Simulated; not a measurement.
**VSeCl3 (VSeCl3): geometry optimisation**

Aim: relax VSeCl3 (VSeCl3) at this level.

The runs use an electronic-structure code; RKS PBE0-D4/def2-SVP.

2 further runs of the same task are left out: 2 set aside as unsound or not needed.

## (1) Starting geometry

5 atoms, charge 0, spin multiplicity 1.

Atoms are counted from 1 here; the program's logs count them from 0.

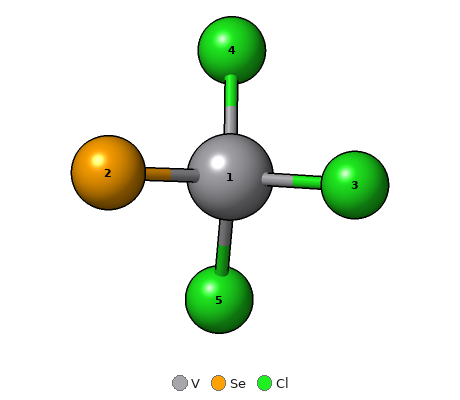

The starting geometry (vanadium grey, selenium orange, chlorine green); atoms are numbered from 1 in the order of the file.

As a file:

```xyz
5

V    -0.0001    0.0002   -0.0221
Se    0.0110   -0.0159    2.1227
Cl    2.0244    0.0101   -0.7107
Cl   -1.0218    1.7591   -0.6818
Cl   -1.0135   -1.7535   -0.7081
```

## (2) Relaxation

The input, input.yaml:

```yaml
crystal:
  periodic: [false, false, false]
  atoms:
    - { symbol: V, position_ang: [-0.00011, 0.000165, -0.022055] }
    - { symbol: Se, position_ang: [0.011007, -0.015859, 2.122698] }
    - { symbol: Cl, position_ang: [2.02438, 0.010102, -0.710687] }
    - { symbol: Cl, position_ang: [-1.021784, 1.759071, -0.681835] }
    - { symbol: Cl, position_ang: [-1.013483, -1.753479, -0.708121] }
basis:
  gaussian: { orbitals: def2-SVP }
hamiltonian:
  xc: pbe0
  dispersion: d4
output:
  forces: true
relax:
  f_tol: 0.003
  max_steps: 120
```

Launch:

```sh
> dft run input.yaml --threads 1 --pin off --max-ram 2560MiB --backend cpu --events-out ev --progress --plain --runs-dir out
```

The log of the run:

```text
Warning: RAYON_NUM_THREADS=1 ignored (pool sized by the plan → 1); use --threads N
The last accepted step is kept in <dir> (removed where the run ends without a failure and the disk answers)
Engine: dft, x86_64-unknown-linux-gnu
Functional definition: PBE0
  parameter a = 0.25
  parameter kappa = 0.804
  parameter beta = 0.06672455060314922
  exchange = (1 - a)*pbe_x(kappa = kappa, mu = beta*pi^2/3) + a*exact_x
  correlation = pbe_c(beta = beta)
1225 factors; integrals over basis functions are off by at most 2.8e-4 eV
mean field evaluation 1: about -128560.2229 eV, gradient 2.2e1 eV
mean field evaluation 2: about -128502.9212 eV, gradient 1.9e2 eV
mean field evaluation 4: about -128561.0014 eV, gradient 9.8e0 eV
mean field evaluation 8: about -128561.2837 eV, gradient 3.9e-1 eV
mean field evaluation 16: about -128561.2841 eV, gradient 1.3e-4 eV
mean field -128561.28410096 eV, -4724.5400487422 hartree, gradient 5.7e-5 eV, S^2 0.000000; 0 other end points of the search recorded, 0 dependent functions left out
the calculation of the forces begins
reference -128561.28416420 eV, -4724.5400510663 hartree; 54, 54 occupied and 63, 63 virtual orbitals, 1225 factors
relax step   1: F+E_penalty+E_count = -128561.50153646 eV  Δ(F+E_penalty+E_count) = +0.000e0 eV  max|allowed force component| = 9.881e-1 eV/Å  Δτ_max = 0.0000 Å  (35 SCF iters, accepted)
these checks for a lower state are left out or cut short: starts, cluster_reference, orbital_swaps, neighbouring_geometries, increment
1225 factors; integrals over basis functions are off by at most 2.8e-4 eV
mean field -128561.31059436 eV, -4724.5410223566 hartree, gradient 1.5e-5 eV, S^2 0.000000; 0 other end points of the search recorded, 0 dependent functions left out
the calculation of the forces begins
reference -128561.31065707 eV, -4724.5410246613 hartree; 54, 54 occupied and 63, 63 virtual orbitals, 1225 factors
relax step   2: F+E_penalty+E_count = -128561.53082613 eV  Δ(F+E_penalty+E_count) = -2.929e-2 eV  max|allowed force component| = 3.012e-1 eV/Å  Δτ_max = 0.0485 Å  (39 SCF iters, accepted)
these checks for a lower state are left out or cut short: starts, cluster_reference, orbital_swaps, neighbouring_geometries, increment
1225 factors; integrals over basis functions are off by at most 2.8e-4 eV
mean field evaluation 32: about -128561.3127 eV, gradient 1.1e-4 eV
mean field -128561.31268568 eV, -4724.5410992110 hartree, gradient 1.6e-5 eV, S^2 0.000000; 0 other end points of the search recorded, 0 dependent functions left out
the calculation of the forces begins
reference -128561.31274851 eV, -4724.5411015200 hartree; 54, 54 occupied and 63, 63 virtual orbitals, 1225 factors
relax step   3: F+E_penalty+E_count = -128561.53255560 eV  Δ(F+E_penalty+E_count) = -1.729e-3 eV  max|allowed force component| = 1.174e-2 eV/Å  Δτ_max = 0.0111 Å  (40 SCF iters, accepted)
these checks for a lower state are left out or cut short: starts, cluster_reference, orbital_swaps, neighbouring_geometries, increment
1225 factors; integrals over basis functions are off by at most 2.8e-4 eV
mean field -128561.31264988 eV, -4724.5410978957 hartree, gradient 4.0e-5 eV, S^2 0.000000; 0 other end points of the search recorded, 0 dependent functions left out
the calculation of the forces begins
reference -128561.31271271 eV, -4724.5411002043 hartree; 54, 54 occupied and 63, 63 virtual orbitals, 1225 factors
relax step   4: F+E_penalty+E_count = -128561.53256954 eV  Δ(F+E_penalty+E_count) = -1.394e-5 eV  max|allowed force component| = 1.712e-3 eV/Å  Δτ_max = 0.0007 Å  (25 SCF iters, accepted)
1225 factors; integrals over basis functions are off by at most 2.8e-4 eV
mean field -128561.31264988 eV, -4724.5410978957 hartree, gradient 4.0e-5 eV, S^2 0.000000; 1 other end points of the search recorded, 0 dependent functions left out
the calculation of the forces begins
reference -128561.31271271 eV, -4724.5411002043 hartree; 54, 54 occupied and 63, 63 virtual orbitals, 1225 factors
Total energy: -128561.53263236 eV, -4724.5491821026 hartree
Atom 0 at    -0.000096     0.000147    -0.019683 Å, force    -0.000008     0.000013    -0.001712 eV/Å
Atom 1 at     0.010810    -0.015580     2.085386 Å, force    -0.000002    -0.000001     0.000103 eV/Å
Atom 2 at     2.007696     0.009975    -0.698957 Å, force    -0.001670    -0.000008     0.000543 eV/Å
Atom 3 at    -1.013316     1.744501    -0.670339 Å, force     0.000844    -0.001448     0.000522 eV/Å
Atom 4 at    -1.005084    -1.739043    -0.696408 Å, force     0.000837     0.001444     0.000544 eV/Å
Dipole moment:     0.000769    -0.001105     0.147934 e Å
```

Run time: 35 s. Hardware: 1 thread of Intel Xeon Platinum 8375C at 2.90GHz (Ice Lake), shared host; peak memory 0.37 GiB.

Relaxation path:

| step | energy from step 1 (eV) | largest force component (eV/Å) |
| --- | --- | --- |
| 1 | 0.0000 | 0.9881 |
| 2 | -0.0293 | 0.3012 |
| 3 | -0.0310 | 0.0117 |
| 4 | -0.0310 | 0.0017 |

Close pairs (by a distance rule), those that changed most:

| bond | before (Å) | after (Å) | change (Å) |
| --- | --- | --- | --- |
| V1–Se2 | 2.145 | 2.105 | -0.040 |
| V1–Cl5 | 2.138 | 2.120 | -0.019 |
| V1–Cl4 | 2.138 | 2.120 | -0.019 |
| V1–Cl3 | 2.138 | 2.120 | -0.019 |

## (3) Results

| quantity | value |
| --- | --- |
| energy gained | 0.0310 eV |
| root mean square move | 0.023 Å |
| dipole moment | 0.71 D |

**Reading.** Bond lengths: V1–Se2 2.105 Å, V1–Cl3 2.120 Å, V1–Cl4 2.120 Å, V1–Cl5 2.120 Å. Angles: Se2–V1–Cl3 108.4°, Se2–V1–Cl4 108.4°, Se2–V1–Cl5 108.4°, Cl3–V1–Cl4 110.5°, Cl3–V1–Cl5 110.5°, Cl4–V1–Cl5 110.5°. No frequencies were computed here.
